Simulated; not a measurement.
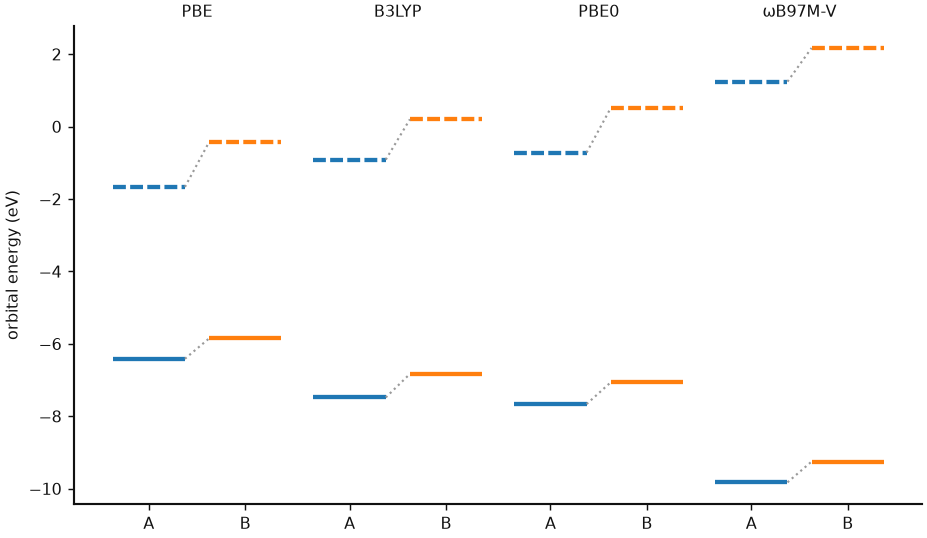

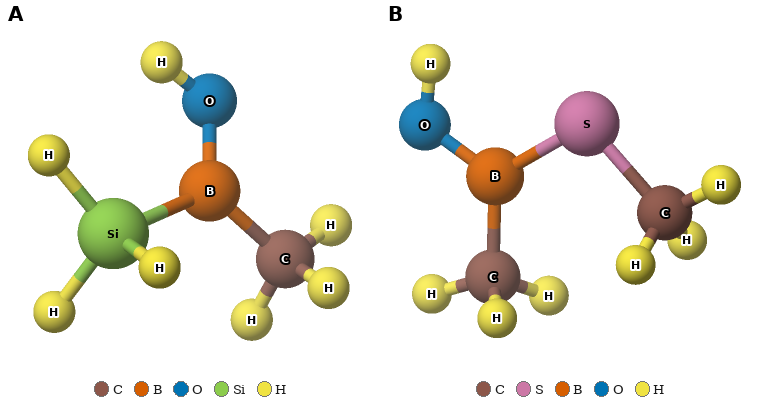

One change: A, CH₇BOSi (SMILES CB(O)[SiH3]), becomes B, C₂H₇BOS (SMILES CSB(C)O). SiH₃ on B is replaced by CH₃S (bound through S). HOMO (solid) and LUMO (dashed) computed in def2-TZVPP at PBE0-D4/def2-TZVP geometries, both minima by their frequencies, gas phase. Empty levels above zero depend strongly on the basis.

Question: What does the change do to HOMO and LUMO?

Answer: PBE: the HOMO rises by 0.56 eV, the LUMO rises by 1.24 eV, and the separation goes from 4.75 to 5.42 eV. B3LYP: the HOMO rises by 0.65 eV, the LUMO rises by 1.11 eV, and the separation goes from 6.57 to 7.03 eV. PBE0: the HOMO rises by 0.60 eV, the LUMO rises by 1.23 eV, and the separation goes from 6.95 to 7.58 eV. ωB97M-V: the HOMO rises by 0.57 eV, the LUMO rises by 0.93 eV, and the separation goes from 11.07 to 11.42 eV.

Question: Do the functionals agree on the effect?

Answer: They agree on the direction for both levels; the HOMO shift lies between 0.56 and 0.65 eV and the LUMO shift between 0.93 and 1.24 eV, while the separations themselves differ by up to 6.3 eV between functionals.

Note: one conformer of each flexible molecule.
